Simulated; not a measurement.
Run report: LuRh2Si2, single-point calculation (part 1 of 2)

System: LuRh2Si2 (I4/mmm, 5 atoms in the cell).
Method: DFT PBEsol, spin-orbit coupling, plane waves, PAW.

It belongs to a series of runs on one base structure; here: spin-orbit coupling: topological invariants. Figures and captions count atoms from 1; the log counts them from 0 in places.

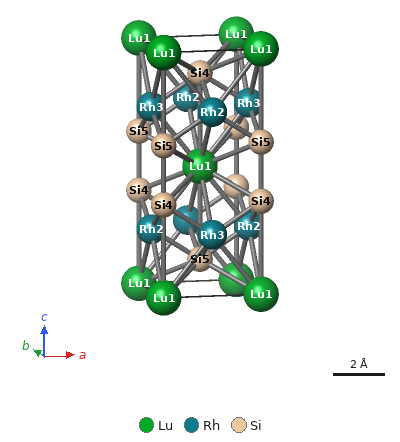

The input geometry (ball-and-stick view of the cell 2 times as large as that of the calculation, set on its symmetry axes, seen slightly off an axis; atoms are numbered from 1 in the order of the input). An atom can appear more than once, as a periodic image.

Input file
```yaml
crystal:
  lattice:
    - [-1.9996596513, 1.9996596513, 4.9366800499]
    - [1.9996596513, -1.9996596513, 4.9366800499]
    - [1.9996596513, 1.9996596513, -4.9366800499]
  atoms:
    - { symbol: Lu, position: [0.0, 0.0, 0.0] }
    - { symbol: Rh, position: [0.75, 0.25, 0.5] }
    - { symbol: Rh, position: [0.25, 0.75, 0.5] }
    - { symbol: Si, position: [0.379403929, 0.379403929, 0.0] }
    - { symbol: Si, position: [0.620596071, 0.620596071, 0.0] }
basis:
  ecutwfc: 420
  ecutrho_ratio: 4
kpoints:
  mp_grid: { grid: [6, 6, 6] }
hamiltonian:
  xc: pbesol
scf:
  occupations: { method: gaussian, width: 0.05 }
output:
  forces: true
  stress: true
  eigenvalues: true
  populations: true
  hubbard: { sites: [{ species: Lu, l: f }] }
  topological_invariants: true
magnetization:
  noncollinear: true
  spin_orbit: true
```

Launched with:
```bash
dft run input.yaml --threads 8 --pin off --max-ram 15360MiB --backend cpu --events-out ev --progress --plain --runs-dir out
```

What the program printed
```
basis.fft_grid_basis auto: the FFT boxes are laid along the combinations [[1, 0, 1], [0, 1, 1], [0, 0, 1]] of the cell's own vectors, 3.999, 3.999 and 5.689 Å long. The dense box has 27×27×40 points. Along the cell's own vectors, as sized, it would have 40×40×40, 2.19 times as many. Of the 16 symmetry operations that the crystal satisfies within crystal.symmetry.tolerance (time reversal apart; of a slab, those that keep its plane) the dense box along the cell's own vectors carries 16, and the one as laid loses 12 of those. basis.fft_grid_basis: typed keeps the cell's own vectors: state it where this run's energies or levels are differenced outside the engine with another run's, or held beside a run that keeps those vectors.
Lu: projections on atomic orbitals take those of the free atom [Kr 4d10] 4f14 5s2 5p6 5d1 6s2, of charge +0.00 (hamiltonian.pseudopotentials.projection_atoms); the dataset's partial waves leave at most 6.8e-7 of an orbital's norm unspanned inside its sphere
band count auto-derived: 102 (N_el = 67.0; filled up to band 67; 82 without output.topological_invariants, output.pair_interaction, output.eigenstates.de_dk, output.active_space.bands or, under a hybrid functional, output.transmission)
Engine: dft, aarch64-unknown-linux-gnu
Pseudopotentials: kind: paw_fr
Pseudopotential: Lu, paw_fr, valence charge 25, recommended cutoff 420 eV (normal), Lu.paw#standard-fr
Pseudopotential: Rh, paw_fr, valence charge 17, recommended cutoff 420 eV (normal), Rh.paw#standard-fr
Pseudopotential: Si, paw_fr, valence charge 4, recommended cutoff 420 eV (normal), Si.paw#standard-fr
Functional definition: PBEsol
  exchange = pbesol_x
  correlation = pbesol_c
non-collinear run that drives no moment, with spin-orbit: no starting moment large enough to seed its density (crystal.atoms[].spin), no starting occupations that ask for one, no magnetisation constraint and no magnetic field, so the semilocal B_xc is pinned to zero
Crystal: 5 atoms, lattice volume = 78.960 Å³
Basis set: ecut = 420 eV, 1533 PW (Γ), FFT grids on a1+a3, a2+a3, a3, exchange–correlation on 54×54×80 points (8 copies of the dense FFT grid, shifted against one another)
Bands: 102, of which v1, the nominal top of the filled ones, is band 67 counted from 1 (66 counted from 0)
Symmetry: 16 space group operations + 16 with time reversal
Magnetic group: BNS 139.532 (UNI 1192), of the structure as read, at distance tolerance 4.3e-5 Å
k-points: 30 of 216
Projection manifold: j_resolved (fully-relativistic pseudo-atomic orbitals)
Non-local potential: Lu, projectors of the file, l = 0: 3, l = 1: 4, l = 2: 4, l = 3: 6
Non-local potential: Rh, projectors of the file, l = 0: 3, l = 1: 4, l = 2: 4, l = 3: 2
Non-local potential: Si, projectors of the file, l = 0: 2, l = 1: 4, l = 2: 4
PAW form: soft (Blöchl's): semilocal exchange-correlation on the pseudo side does not see the compensation charge
PAW frozen core: Lu, regenerated for the run's functional, and the local potential with it (the file was generated under x = pbe(κ = 0.804, μ = 0.2195149727645171), c = pbe(β = 0.06672455060314922))
PAW frozen core: Rh, regenerated for the run's functional, and the local potential with it (the file was generated under x = pbe(κ = 0.804, μ = 0.2195149727645171), c = pbe(β = 0.06672455060314922))
PAW frozen core: Si, regenerated for the run's functional, and the local potential with it (the file was generated under x = pbe(κ = 0.804, μ = 0.2195149727645171), c = pbe(β = 0.06672455060314922))
PAW one-centre angular grid: Lu, 590 points (default); XC on 64 Gauss nodes
PAW one-centre angular grid: Rh, 590 points (default); XC on 64 Gauss nodes
PAW one-centre angular grid: Si, 110 points (default); XC on 64 Gauss nodes
Initial density: superposition of atomic densities (chi_scale 0.1, normalization cell, long waves kept (reshape's long-wave potential 0.00 eV rms))
Initial wavefunctions: pseudopotential atomic-orbital guess
Functional: x = pbesol(κ = 0.804, μ = 0.12345679012345678), c = pbesol(β = 0.046)
SCF iter   1: F=—  HF=-28571.445347 eV  |F-HF|=—  |Δ(HF+E_count)|=         —  Δρ=2.70e-1  dr2=1.20e2  dr2_m=0.00e0 (ungated)  ethr=3.10e-3  |M|=0.00e0 ∫|m|=0.00e0 μB  |m|>n=0.0e0 m-floor=0.0e0 τ_xc=0.0e0  β_m=0.30  ⟨swp⟩=7.1  Hψ=8427  notcnv=0  defer=344
preconditioner: auto → Kerker (q_TF=auto, 2.655 Å⁻¹)  [metal: Δε(μ)=0.020 eV  Ē_g=11.898 eV  σ=0.050 eV  W_gap=0.22  n_scr=32 (ndim 8)  ℏωp=27.4 eV  f_vac=0.000  D(μ)=4.75/eV (n_scr^D=36)]
spin=Noncollinear: Kerker preconditioning applied to the charge; magnetization (m_x, m_y, m_z) channels mix plain (no charge-response kernel on spin).
SCF iter   2: F=—  HF=-28559.038657 eV  |F-HF|=—  |Δ(HF+E_count)|=    1.24e1  Δρ=6.97e-2  dr2=7.28e0  dr2_m=0.00e0 (ungated)  ethr=3.10e-3  |M|=0.00e0 ∫|m|=0.00e0 μB  |m|>n=0.0e0 m-floor=0.0e0 τ_xc=0.0e0  β_m=0.34  ⟨swp⟩=4.0  Hψ=3000  notcnv=0  defer=860
SCF iter   3: F=—  HF=-28558.022408 eV  |F-HF|=—  |Δ(HF+E_count)|=    1.02e0  Δρ=3.22e-2  dr2=1.05e0  dr2_m=0.00e0 (ungated)  ethr=3.10e-3  |M|=0.00e0 ∫|m|=0.00e0 μB  |m|>n=0.0e0 m-floor=0.0e0 τ_xc=0.0e0  β_m=0.44  ⟨swp⟩=2.7  Hψ=2560  notcnv=0  defer=882
SCF iter   4: F=—  HF=-28557.947277 eV  |F-HF|=—  |Δ(HF+E_count)|=   7.51e-2  Δρ=1.63e-2  dr2=2.01e-1  dr2_m=0.00e0 (ungated)  ethr=1.56e-3  |M|=0.00e0 ∫|m|=0.00e0 μB  |m|>n=0.0e0 m-floor=0.0e0 τ_xc=0.0e0  β_m=0.54  ⟨swp⟩=3.3  Hψ=2349  notcnv=0  defer=884
SCF iter   5: F=—  HF=-28557.941956 eV  |F-HF|=—  |Δ(HF+E_count)|=   5.32e-3  Δρ=4.60e-3  dr2=1.82e-2  dr2_m=0.00e0 (ungated)  ethr=2.99e-4  |M|=0.00e0 ∫|m|=0.00e0 μB  |m|>n=0.0e0 m-floor=0.0e0 τ_xc=0.0e0  β_m=0.66  ⟨swp⟩=2.9  Hψ=3248  notcnv=0  defer=894
SCF iter   6: F=—  HF=-28557.940461 eV  |F-HF|=—  |Δ(HF+E_count)|=   1.50e-3  Δρ=2.80e-3  dr2=1.14e-2  dr2_m=0.00e0 (ungated)  ethr=2.72e-5  |M|=0.00e0 ∫|m|=0.00e0 μB  |m|>n=0.0e0 m-floor=0.0e0 τ_xc=0.0e0  β_m=0.78  ⟨swp⟩=2.4  Hψ=2212  notcnv=0  defer=894
SCF iter   7: F=—  HF=-28557.937709 eV  |F-HF|=—  |Δ(HF+E_count)|=   2.75e-3  Δρ=9.29e-4  dr2=2.04e-3  dr2_m=0.00e0 (ungated)  ethr=1.71e-5  |M|=0.00e0 ∫|m|=0.00e0 μB  |m|>n=0.0e0 m-floor=0.0e0 τ_xc=0.0e0  β_m=0.89  ⟨swp⟩=2.0  Hψ=1890  notcnv=0  defer=894
SCF iter   8: F=—  HF=-28557.937557 eV  |F-HF|=—  |Δ(HF+E_count)|=   1.52e-4  Δρ=4.64e-4  dr2=5.76e-4  dr2_m=0.00e0 (ungated)  ethr=3.04e-6  |M|=0.00e0 ∫|m|=0.00e0 μB  |m|>n=0.0e0 m-floor=0.0e0 τ_xc=0.0e0  β_m=0.95  ⟨swp⟩=2.7  Hψ=2059  notcnv=0  defer=894
SCF iter   9: F=—  HF=-28557.937431 eV  |F-HF|=—  |Δ(HF+E_count)|=   1.26e-4  Δρ=1.74e-4  dr2=5.31e-5  dr2_m=0.00e0 (ungated)  ethr=8.60e-7  |M|=0.00e0 ∫|m|=0.00e0 μB  |m|>n=0.0e0 m-floor=0.0e0 τ_xc=0.0e0  β_m=0.97  ⟨swp⟩=2.0  Hψ=1851  notcnv=0  defer=894
SCF iter  10: F=—  HF=-28557.937423 eV  |F-HF|=—  |Δ(HF+E_count)|=   7.65e-6  Δρ=3.90e-5  dr2=1.41e-6  dr2_m=0.00e0 (ungated)  ethr=7.92e-8  |M|=0.00e0 ∫|m|=0.00e0 μB  |m|>n=0.0e0 m-floor=0.0e0 τ_xc=0.0e0  β_m=0.99  ⟨swp⟩=2.0  Hψ=2006  notcnv=0  defer=894
SCF iter  11: F=—  HF=-28557.937423 eV  |F-HF|=—  |Δ(HF+E_count)|=   4.70e-7  Δρ=9.89e-6  dr2=1.09e-7  dr2_m=0.00e0 (ungated)  ethr=2.10e-9  |M|=0.00e0 ∫|m|=0.00e0 μB  |m|>n=0.0e0 m-floor=0.0e0 τ_xc=0.0e0  β_m=0.99  ⟨swp⟩=2.3  Hψ=2150  notcnv=0  defer=894
SCF iter  12: F=-28557.937423 eV  HF=-28557.937423 eV  |F-HF|=9.03e-9  |Δ(HF+E_count)|=   1.50e-8  Δρ=3.31e-6  dr2=8.08e-9  dr2_m=0.00e0 (ungated)  ethr=1.49e-10  |M|=0.00e0 ∫|m|=0.00e0 μB  |m|>n=0.0e0 m-floor=0.0e0 τ_xc=0.0e0  ⟨swp⟩=15.4  Hψ=11956  notcnv=0
Converged-ψ floor refinement (derivative, response, wavefunction or occupation consumer): ⟨swp⟩=7.6  Hψ=13249  notcnv=0
SCF 1 converged in 12 iterations: F = -28557.937423 eV  dr2 = 8.08e-9
  greatest PAW one-centre occupation: 1.000 electrons in one spin orbital (limit 2), on the Rh atom at site 2 (counted from 0), in its partial waves of l = 0
```

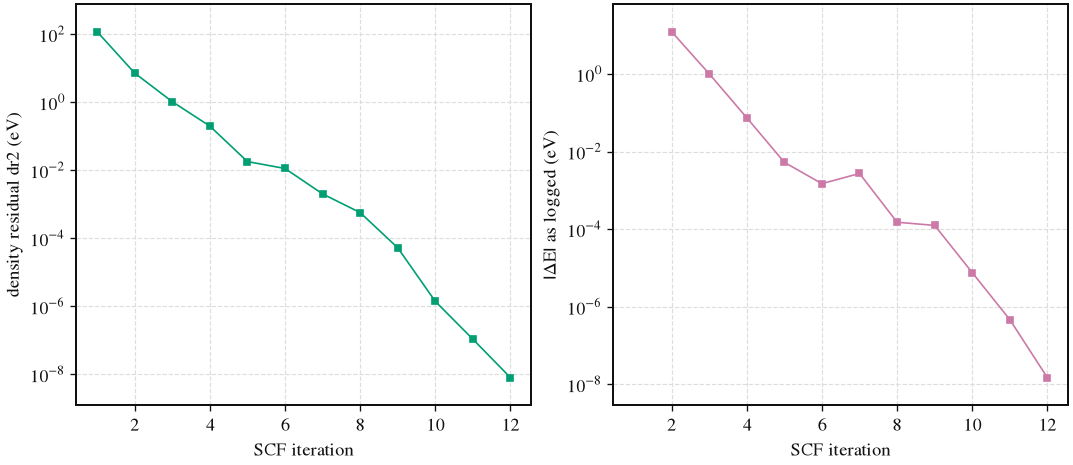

Convergence of the self-consistent field: density residual dr2 and size of the energy change against the SCF iteration. The residual falls at every step.

```
SCF converged after 12 iterations
Magnetization: |M| = 0.0000 μB,  M = (+0.0000, +0.0000, +0.0000) μB
Absolute magnetization: 0.0000 μB (∫|m|)
  site 0: m = (+0.0000, +0.0000, +0.0000) μB, |m| = 0.0000 μB  (R = 1.27 Å)
  site 1: m = (+0.0000, +0.0000, +0.0000) μB, |m| = 0.0000 μB  (R = 0.98 Å)
  site 2: m = (+0.0000, +0.0000, +0.0000) μB, |m| = 0.0000 μB  (R = 0.98 Å)
  site 3: m = (+0.0000, +0.0000, +0.0000) μB, |m| = 0.0000 μB  (R = 0.98 Å)
  site 4: m = (+0.0000, +0.0000, +0.0000) μB, |m| = 0.0000 μB  (R = 0.98 Å)
Free energy (F): -28557.937423 eV
Harris-Foulkes:  -28557.937423 eV  (|F-HF|=9.03e-9)
Internal energy: -28557.934879 eV  (E = F + TS)
E sigma→0 (E₀):  -28557.936151 eV
Entropy (-TS):   -0.002544 eV (-0.509 meV/atom)
Fermi energy:    16.636485 eV
--- Per-component energies (eV) ---
  E_band       = -219.533159
  E_kinetic    = 1658.914008
  E_local      = -10994.422461  (includes V_loc(G=0)·N_el)
  E_nonlocal   = 1340.529869
  E_hartree    = 4444.589824
  E_xc         = -773.240882
  E_vxc        = -915.326083  (∫ρ·V_xc dr)
  E_paw        = -15320.081839  (= ΣΔE_a)
  E_vpaw       = -198.400080  (= ΣTr[D̂ρ^β])
  E_aug_tail   = 0.001775  (compensation charges beyond the density's cutoff)
  E_ewald      = -8916.040934
  E_core_change = 1.815762  (= ΣΔE_core)
  E_smearing   = -0.002544  (= −TS)
  E_closure    = 0.000000  (closes the sum)
  Σ components = -28557.937423   (vs F -28557.937423, Δ=0.00e0)
--- Forces (eV/Å), atoms counted from 1 ---
  atom   1  Lu     0.00000000    -0.00000000    -0.00000000
  atom   2  Rh     0.00000000    -0.00000000    -0.00000000
  atom   3  Rh     0.00000000    -0.00000000     0.00000000
  atom   4  Si     0.00000000     0.00000000    -0.07366126
  atom   5  Si    -0.00000000     0.00000000     0.07366126
  max |Σ_I F_I| component: 4.16e-17 eV/Å
--- Stress (GPa, compression-positive) ---
       -2.172255       0.000000       0.000000
        0.000000      -2.172255      -0.000000
        0.000000       0.000000      -2.219541
  P = ⅓ Tr σ = -2.1880 GPa (-21.880 kbar)
--- Band table (eV; the first three rows and the last of 30) ---
```

Timing: the PBEsol single point with spin-orbit coupling behind this (5 atoms in its input) took 15 s of wall time on 8 threads of Arm Neoverse V2, with a peak memory of 1.3 GiB. The host was shared with other jobs. The program was a development build.
